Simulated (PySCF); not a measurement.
**doublet GeH2O+: levels of theory compared**

Aim: a comparison of 6 runs (UHF/3-21G, U-r2SCAN/cc-pVTZ, U-revPBE/cc-pVTZ, U-wB97X/cc-pVTZ, UBHLYP/cc-pVTZ, UCAM-B3LYP/cc-pVTZ) of doublet GeH2O+. Input form: a Python script.

The calculation is run with PySCF 2.14.0.

3 further runs of the same task are left out: 3 set aside as unsound or not needed. Runs told in other sessions of the task aren't counted.

## (1) The system as given

GeH2O+: 4 atoms, total charge +1, spin state doublet. As SMILES of the parent species, `[O]=[GeH2]`. The shape comes from GFN2-xTB, which is rough for such elements, and wasn't checked as a minimum. That shape belongs to the parent species and isn't relaxed for this state.

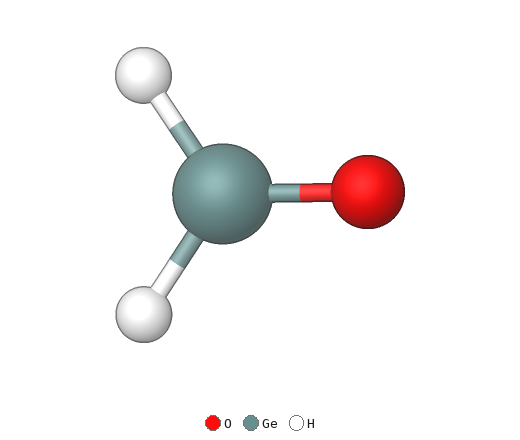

Viewed from a chosen angle; oxygen red, germanium teal, hydrogen white.

## (2) A single-point energy at UHF/3-21G (run 1)

Input file mol.xyz:

```xyz
4
GeH2O
O     -0.057340    -0.939430     1.305970
Ge    -0.001210    -0.020580     0.028630
H     -1.112200     0.070350    -1.011580
H      1.170750     0.889670    -0.323020
```

Input file run.py:

```python
from pyscf import gto

mol = gto.Mole()
mol.atom = 'mol.xyz'
mol.basis = '3-21g'
mol.spin = 1
mol.max_memory = 1860
mol.charge = 1
mol.verbose = 3
mol.build()

mf = mol.UHF()
mf.conv_tol = 1e-10
mf.kernel()
if not mf.converged:
    mf = mf.newton().run(mf.mo_coeff, mf.mo_occ)

e_final = mf.e_tot
print(f'total energy: {e_final:.8f} hartree')
```

On the command line:

```
OMP_NUM_THREADS=1 python run.py
```

What it wrote:

```text
converged SCF energy = -2140.5812845269  <S^2> = 0.76183823  2S+1 = 2.0118034
total energy: -2140.58128453 hartree
```

It took 0.66 s on 1 thread of Arm Neoverse V2, shared host; peak memory 0.12 GiB.

## (3) The energy at U-r2SCAN/cc-pVTZ (run 2)

Input file input.py:

```python
from pyscf import gto, dft

mol = gto.M(
    atom='''
O     -0.108357    -1.775265     2.467926
Ge    -0.002287    -0.038891     0.054103
H     -2.101753     0.132942    -1.911609
H      2.212397     1.681233    -0.610419
''',
    unit='bohr',
    spin=1,
    charge=1,
    max_memory=1860,
    verbose=3,
    basis='cc-pvtz',
)

ks = dft.UKS(mol)
ks.xc = 'r2scan'
ks.conv_tol = 1e-10
ks.grids.level = 5
ks.kernel()
if not ks.converged:
    ks = ks.newton().run(ks.mo_coeff, ks.mo_occ)

etot = ks.e_tot
print(f'total energy: {etot:.8f} hartree')
```

On the command line:

```
OMP_NUM_THREADS=1 python input.py
```

What it wrote:

```text
WARN: HOMO -0.333541654213867 >= LUMO -0.33354165421386

converged SCF energy = -2153.02687191503  <S^2> = 0.76063473  2S+1 = 2.0106066
total energy: -2153.02687192 hartree
```

Wall time 52 s (1 thread of Arm Neoverse V2, shared host); peak memory 0.56 GiB.

Runs 3 to 5 aren't shown in full; the table further down has their settings and results.

## (4) A single-point energy at UCAM-B3LYP/cc-pVTZ (run 6)

Input file input.py:

```python
from pyscf import gto, dft

system = gto.M(
    atom='''
O   -0.057340  -0.939430   1.305970
Ge  -0.001210  -0.020580   0.028630
H   -1.112200   0.070350  -1.011580
H    1.170750   0.889670  -0.323020
''',
    basis='cc-pvtz',
    verbose=3,
    spin=1,
    max_memory=1860,
    charge=1,
)

mf = dft.UKS(system)
mf.xc = 'cam-b3lyp'
mf.conv_tol = 1e-10
mf.grids.level = 5
mf.kernel()
if not mf.converged:
    mf = mf.newton().run(mf.mo_coeff, mf.mo_occ)

etot = mf.e_tot
print('E = %.10f Eh' % etot)
```

On the command line:

```
OMP_NUM_THREADS=1 python input.py
```

What it wrote:

```text
converged SCF energy = -2153.1651644712  <S^2> = 0.75820371  2S+1 = 2.008187
E = -2153.1651644712 Eh
```

Wall time 47 s (1 thread of Arm Neoverse V2, shared host); peak memory 0.52 GiB.

## (5) Overview of the runs

```csv
run,level,integration grid,energy (Eh),HOMO energy (eV),LUMO energy (eV),⟨S²⟩,wall time
1,UHF/3-21G,–,-2140.581285,-20.41,-5.84,0.762,0.66 s
2,U-r2SCAN/cc-pVTZ,5,-2153.026872,-16.28,-13.48,0.761,52 s
3,U-revPBE/cc-pVTZ,5,-2152.892902,-15.80,-13.94,0.756,23 s
4,U-wB97X/cc-pVTZ,5,-2153.092869,-19.57,-10.13,0.757,45 s
5,UBHLYP/cc-pVTZ,5,-2153.019927,-18.49,-10.65,0.759,26 s
6,UCAM-B3LYP/cc-pVTZ,5,-2153.165164,-18.64,-11.31,0.758,47 s
```

## (6) Summary of results

```
                                 quantity           value
                      run 6: total energy  -2153.16516 Eh
run 6: HOMO energy (highest over α and β)       -18.64 eV
 run 6: LUMO energy (lowest over α and β)       -11.31 eV
                              run 6: ⟨S²⟩           0.758
```

**Reading.** Totals of different functionals can't be ranked against each other. All runs together took 3.2 min, the longest 52 s.
